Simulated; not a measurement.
## Run report: CH₃Al (charge −3), geometry relaxation

CH₃Al, charge −3, multiplicity 2, computed with CCSDT(Q)/B/3-21G, UHF.

The run did not end well. The geometry comes from this level: PBE0-D4/def2-TZVP.

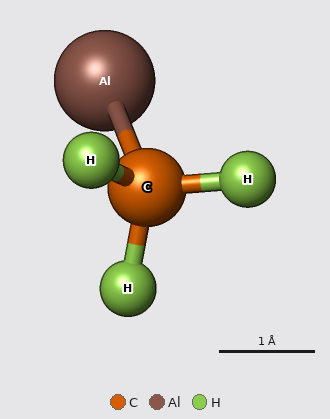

*The starting structure (ball-and-stick view, seen at an oblique angle). Sticks mark near contacts.*

Bond lengths as drawn: Al–C 1.99 Å and C–H 1.10 Å.

### Input file
```yaml
crystal:
  periodic: [false, false, false]
  atoms:
    - {symbol: C, position_ang: [-0.131220, -0.057510, 0.054000]}
    - {symbol: Al, position_ang: [1.572690, 0.689240, -0.647230]}
    - {symbol: H, position_ang: [-0.230740, -1.127460, -0.171770]}
    - {symbol: H, position_ang: [-0.205100, 0.049890, 1.144270]}
    - {symbol: H, position_ang: [-1.005630, 0.445840, -0.379270]}
basis:
  gaussian: {orbitals: 3-21G.json, fitting: {mean_field: cc-pVTZ-jkfit}}
total_charge: -3
magnetization: {spin_polarized: true, initial_magnetization: 1}
correlation: {method: ccsdt_q_b}
accuracy: high
relax: {max_steps: 60}
```

Launch command:
```bash
dft run run.yaml --threads 1 --pin off --max-ram 3480MiB --events-out events.jsonl --progress --plain --runs-dir runs
```

### The program's output
```
The last accepted step is kept in runs//last_step.txt (removed where the run ends without a failure and the disk answers)
Functional definition: HF
  name "HF"
  exchange = exact_x
  correlation = 0
290 factors; integrals over basis functions are off by at most 1.6e-3 eV
mean field evaluation 1: about -7578.9495 eV, gradient 4.7e1 eV
mean field evaluation 2: about -7591.1618 eV, gradient 3.8e1 eV
mean field evaluation 4: about -7598.1501 eV, gradient 8.8e-1 eV
mean field evaluation 8: about -7598.1684 eV, gradient 1.4e-8 eV
mean field evaluation 16: about -7598.1684 eV, gradient 1.7e-2 eV
mean field evaluation 32: about -7598.1682 eV, gradient 4.1e-4 eV
mean field evaluation 64: about -7592.6929 eV, gradient 8.1e0 eV
mean field evaluation 96: about -7596.2410 eV, gradient 4.5e0 eV
mean field evaluation 128: about -7596.6548 eV, gradient 3.5e-3 eV
mean field evaluation 160: about -7595.8196 eV, gradient 1.2e0 eV
mean field evaluation 192: about -7593.8092 eV, gradient 5.2e-3 eV
mean field evaluation 224: about -7596.6018 eV, gradient 1.1e0 eV
mean field evaluation 256: about -7596.6274 eV, gradient 7.6e-1 eV
mean field evaluation 288: about -7586.3763 eV, gradient 1.0e1 eV
mean field evaluation 320: about -7593.7932 eV, gradient 3.5e-1 eV
mean field evaluation 352: about -7588.7015 eV, gradient 1.2e1 eV
mean field evaluation 384: about -7598.1682 eV, gradient 4.8e-3 eV
mean field evaluation 416: about -7589.9552 eV, gradient 9.5e-1 eV
mean field evaluation 448: about -7598.1682 eV, gradient 2.5e-8 eV
mean field evaluation 480: about -7596.6425 eV, gradient 1.5e-1 eV
mean field evaluation 512: about -7595.3726 eV, gradient 1.8e-1 eV
mean field -7598.16844086 eV, -279.2275399782 hartree, gradient 1.4e-8 eV, S^2 0.764128; 17 other end points of the search recorded, 0 dependent functions left out
determinant -7598.16844086 eV, -279.2275399782 hartree, with singles and doubles -7602.09368998 eV, -279.3717902227 hartree
determinant -7598.16822543 eV, -279.2275320612 hartree, with singles and doubles -7602.09373843 eV, -279.3717920030 hartree
determinant -7596.65478442 eV, -279.1719141298 hartree, with singles and doubles -7600.97917465 eV, -279.3308325395 hartree
determinant -7596.64305045 eV, -279.1714829144 hartree, with singles and doubles -7601.07940456 eV, -279.3345159211 hartree
determinant -7596.64287035 eV, -279.1714762960 hartree, with singles and doubles -7601.07919925 eV, -279.3345083759 hartree
determinant -7595.83608200 eV, -279.1418273709 hartree, with singles and doubles -7599.98717654 eV, -279.2943772816 hartree
determinant -7595.83588307 eV, -279.1418200605 hartree, with singles and doubles -7599.98065652 eV, -279.2941376752 hartree
determinant -7595.37065157 eV, -279.1247231179 hartree, with singles and doubles -7599.62276366 eV, -279.2809853550 hartree
determinant -7598.16844086 eV, -279.2275399782 hartree, with singles and doubles -7602.09363727 eV, -279.3717882857 hartree
determinant -7598.16822543 eV, -279.2275320612 hartree, with singles and doubles -7602.09363317 eV, -279.3717881349 hartree
6 core orbitals not correlated: weight in the atoms' cores, before any rotation towards them, 1.000 or more for the frozen orbitals, at most 0.000 for the correlated occupied ones
reference -7598.16844086 eV, -279.2275399782 hartree; 7, 6 occupied and 15, 16 virtual orbitals, 290 factors
second order -3.28072866 eV of doubles, -0.00000000 eV of singles
cycle   1  -3.69863740 eV  change   -4.2e-1 eV  update   6.7e-2
cycle   2  -3.98084591 eV  change   -2.8e-1 eV  update   2.9e-2
cycle   3  -4.02427002 eV  change   -4.3e-2 eV  update   1.1e-2
cycle   4  -4.02158445 eV  change    2.7e-3 eV  update   5.3e-3
cycle   5  -4.02226379 eV  change   -6.8e-4 eV  update   2.3e-3
cycle   6  -4.02240934 eV  change   -1.5e-4 eV  update   1.3e-3
cycle   7  -4.02220145 eV  change    2.1e-4 eV  update   7.5e-4
cycle   8  -4.02222675 eV  change   -2.5e-5 eV  update   5.2e-4
cycle   9  -4.02233196 eV  change   -1.1e-4 eV  update   3.9e-4
cycle  10  -4.02234441 eV  change   -1.2e-5 eV  update   2.9e-4
cycle  11  -4.02244555 eV  change   -1.0e-4 eV  update   1.9e-4
cycle  12  -4.02240002 eV  change    4.6e-5 eV  update   1.1e-4
cycle  13  -4.02238648 eV  change    1.4e-5 eV  update   5.6e-5
cycle  14  -4.02237131 eV  change    1.5e-5 eV  update   2.6e-5
cycle  15  -4.02235492 eV  change    1.6e-5 eV  update   1.3e-5
cycle  16  -4.02234649 eV  change    8.4e-6 eV  update   6.1e-6
cycle  17  -4.02234546 eV  change    1.0e-6 eV  update   3.0e-6
cycle  18  -4.02234622 eV  change   -7.7e-7 eV  update   1.6e-6
cycle  19  -4.02234699 eV  change   -7.6e-7 eV  update   8.8e-7
cycle  20  -4.02234712 eV  change   -1.3e-7 eV  update   5.2e-7
cycle  21  -4.02234691 eV  change    2.1e-7 eV  update   3.0e-7
cycle  22  -4.02234681 eV  change    1.0e-7 eV  update   1.9e-7
cycle  23  -4.02234686 eV  change   -5.4e-8 eV  update   1.3e-7
cycle  24  -4.02234686 eV  change  -3.3e-10 eV  update   9.7e-8
cycle  25  -4.02234689 eV  change   -2.3e-8 eV  update   7.6e-8
cycle  26  -4.02234687 eV  change    2.1e-8 eV  update   5.8e-8
cycle  27  -4.02234686 eV  change    1.1e-8 eV  update   4.2e-8
cycle  28  -4.02234685 eV  change    9.5e-9 eV  update   2.8e-8
cycle  29  -4.02234685 eV  change   -8.0e-9 eV  update   2.1e-8
cycle  30  -4.02234685 eV  change  -5.2e-10 eV  update   1.4e-8
cycle  31  -4.02234686 eV  change   -1.1e-9 eV  update   7.2e-9
cycle  32  -4.02234685 eV  change   6.9e-10 eV  update   2.7e-9
cycle  33  -4.02234685 eV  change  -5.7e-11 eV  update   1.3e-9
perturbative correction -0.00217297 eV, -0.0000798552 hartree
the calculation of the forces begins
relax step   1: F+E_penalty+E_count = -7602.19296069 eV  Δ(F+E_penalty+E_count) = +0.000e0 eV  max|allowed force component| = 2.930e0 eV/Å  Δτ_max = 0.0000 Å  (986 SCF iters, accepted)
these checks for a lower state are left out or cut short: starts, cluster_reference, orbital_swaps, neighbouring_geometries, increment
290 factors; integrals over basis functions are off by at most 1.7e-3 eV
mean field -7598.54573985 eV, -279.2414054602 hartree, gradient 7.9e-8 eV, S^2 0.760867; 0 other end points of the search recorded, 0 dependent functions left out
6 core orbitals not correlated: weight in the atoms' cores, before any rotation towards them, 1.000 or more for the frozen orbitals, at most 0.000 for the correlated occupied ones
reference -7598.54573985 eV, -279.2414054602 hartree; 7, 6 occupied and 15, 16 virtual orbitals, 290 factors
second order -3.30640142 eV of doubles, -0.00000000 eV of singles
cycle   1  -3.72508282 eV  change   -4.2e-1 eV  update   6.8e-2
cycle   2  -4.01401147 eV  change   -2.9e-1 eV  update   3.0e-2
cycle   3  -4.06455077 eV  change   -5.1e-2 eV  update   1.1e-2
cycle   4  -4.06258321 eV  change    2.0e-3 eV  update   4.9e-3
cycle   5  -4.06300386 eV  change   -4.2e-4 eV  update   1.9e-3
cycle   6  -4.06301328 eV  change   -9.4e-6 eV  update   1.1e-3
cycle   7  -4.06282676 eV  change    1.9e-4 eV  update   6.1e-4
cycle   8  -4.06281022 eV  change    1.7e-5 eV  update   4.0e-4
cycle   9  -4.06288138 eV  change   -7.1e-5 eV  update   2.8e-4
cycle  10  -4.06287710 eV  change    4.3e-6 eV  update   2.0e-4
cycle  11  -4.06295832 eV  change   -8.1e-5 eV  update   1.3e-4
cycle  12  -4.06293233 eV  change    2.6e-5 eV  update   8.1e-5
cycle  13  -4.06292258 eV  change    9.7e-6 eV  update   4.1e-5
cycle  14  -4.06291252 eV  change    1.0e-5 eV  update   2.0e-5
cycle  15  -4.06290103 eV  change    1.1e-5 eV  update   9.3e-6
cycle  16  -4.06289543 eV  change    5.6e-6 eV  update   4.1e-6
cycle  17  -4.06289446 eV  change    9.7e-7 eV  update   1.7e-6
cycle  18  -4.06289456 eV  change   -9.6e-8 eV  update   7.9e-7
cycle  19  -4.06289484 eV  change   -2.9e-7 eV  update   4.0e-7
cycle  20  -4.06289497 eV  change   -1.3e-7 eV  update   2.3e-7
cycle  21  -4.06289493 eV  change    4.3e-8 eV  update   1.2e-7
cycle  22  -4.06289491 eV  change    2.2e-8 eV  update   7.3e-8
cycle  23  -4.06289489 eV  change    1.9e-8 eV  update   4.7e-8
cycle  24  -4.06289489 eV  change   -2.8e-9 eV  update   3.4e-8
cycle  25  -4.06289489 eV  change  -1.6e-10 eV  update   2.4e-8
cycle  26  -4.06289488 eV  change    9.4e-9 eV  update   2.1e-8
cycle  27  -4.06289488 eV  change   -2.8e-9 eV  update   1.5e-8
cycle  28  -4.06289488 eV  change   2.6e-10 eV  update   1.1e-8
cycle  29  -4.06289488 eV  change  -2.5e-10 eV  update   7.1e-9
cycle  30  -4.06289488 eV  change   5.6e-10 eV  update   4.6e-9
cycle  31  -4.06289488 eV  change   6.6e-10 eV  update   3.1e-9
cycle  32  -4.06289488 eV  change  -3.6e-10 eV  update   1.8e-9
cycle  33  -4.06289488 eV  change  -1.8e-10 eV  update   1.0e-9
perturbative correction -0.00204296 eV, -0.0000750773 hartree
the calculation of the forces begins
```

### Outcome

| quantity | value |
| --- | --- |
| outcome | stopped at the time limit |
| hardware | 1 thread of Arm Neoverse V2, 24 GiB of memory available, shared host |
| wall time | 80 s |
| peak memory | 0.91 GiB |

### What went wrong

Some settings of this run were drawn to be unusual or wrong (charge set to -3 (from 0)). The run was cut off by its time limit, so the output is incomplete.
